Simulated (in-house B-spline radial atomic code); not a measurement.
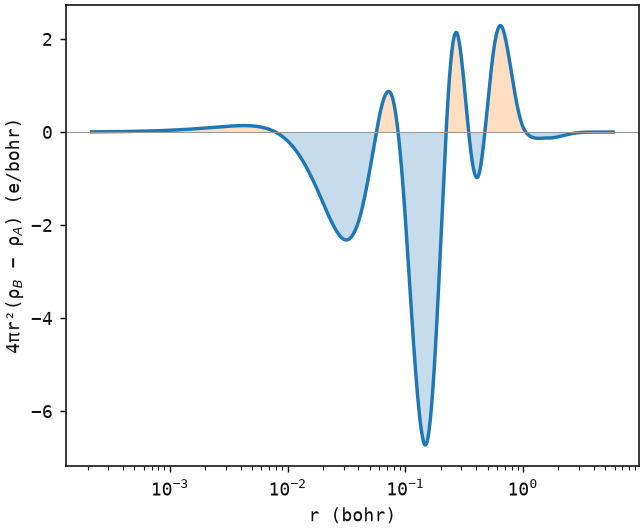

U⁶⁺ (Z = 92, 86 electrons) was computed in two configurations: [Kr] 4d10 4f14 5s1 5p6 5d10 5f1 6s2 6p6 (open shells shared over both j by 2j + 1); [Ne] 3s2 3p5 3d10 4s2 4p6 4d10 4f14 5s2 5p6 5d10 5f1 6s2 6p6 (3p1/2: 2, 3p3/2: 3, 5f5/2: 0.4286, 5f7/2: 0.5714). The calculation used an in-house B-spline radial code at this level: Dirac-Hartree-Fock, average of configuration, Fermi nucleus, basis-set limit.

The plot shows the radial density of run B less that of run A; on the logarithmic r axis, areas aren't charges.

Q: Which run is A and which is B? Where does the charge move?

Answer: A is [Kr] 4d10 4f14 5s1 5p6 5d10 5f1 6s2 6p6 (open shells shared over both j by 2j + 1); B is [Ne] 3s2 3p5 3d10 4s2 4p6 4d10 4f14 5s2 5p6 5d10 5f1 6s2 6p6 (3p1/2: 2, 3p3/2: 3, 5f5/2: 0.4286, 5f7/2: 0.5714). B holds 0.85 electrons more than A where the difference is positive (most at r = 0.65 bohr) and 0.85 electrons fewer where it is negative (most at r = 0.15 bohr), with no net change. The energy of B less that of A is 3994 eV.

Time and hardware: of two timed runs behind this, the shorter needed 1.3 s of wall time and the longer 1.4 s, on one thread (processor not recorded).
